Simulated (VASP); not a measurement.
# 2H-WS₂ monolayer: electron bands, by element

2H-WS₂ monolayer, a = 3.153 Å in the plane. Calculated in VASP with the PBE functional (a plane-wave cutoff of 350 eV and 12 × 12 × 1 k-points). The size of the dots shows how much of each state lies on each element, as shares of the weight projected on atoms.

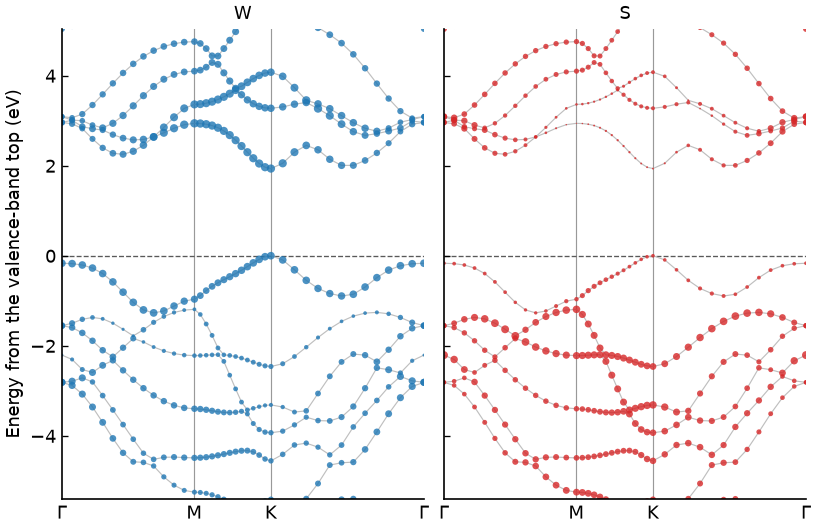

At the valence-band top, at K, 82 % of the weight lies on W and 18 % on S. At the conduction-band bottom, at K, 95 % of the weight lies on W and 5 % on S. Both band edges lie at K on this path. The smallest gap on the path, 1.94 eV, is a vertical one to within 0.01 eV. PBE as a rule gives too small a gap, so the measured one is probably larger. Spin–orbit coupling is left out.

Cost of the run (VASP, SCF and bands, PBE+D3(BJ), WS2, 3 atoms, k-mesh 12×12×1, cutoff 350 eV): 9.6 s of wall time on 4 MPI ranks of Intel Xeon 6975P-C (Granite Rapids), shared host.
